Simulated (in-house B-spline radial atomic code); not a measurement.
The Rh⁷⁺ ion; electrons: [Kr] 4d2 (high spin). The calculation used an in-house B-spline radial code at this level: non-relativistic PBE, spin-polarised, spherical fractional occupations, point nucleus, basis-set limit.

```
Z = 45
electrons = 38.0
configuration = [Kr] 4d2
hamiltonian = nr
method = pbe,pbe
spin_polarised = True
```

Launched within a batch that task.json describes:
```bash
python run_scf.py task.json out
```

Wanted: the radial probability densities P² of 4d up and 4p up, each times its occupation.

4p up: outer maximum at 0.929 bohr, ⟨r⟩ = 1.02 bohr, 2 nodes, eigenvalue −157.0 eV; 4d up: outer maximum at 1.03 bohr, ⟨r⟩ = 1.16 bohr, 1 node, eigenvalue −108.1 eV.

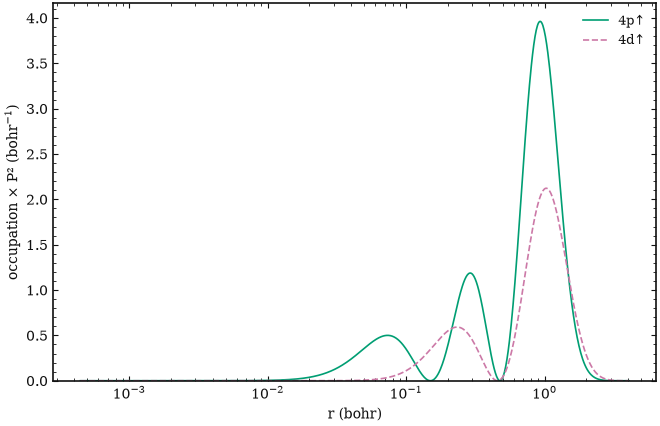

Timing: the calculation behind this took 0.16 s (wall time) on one thread (processor not recorded).
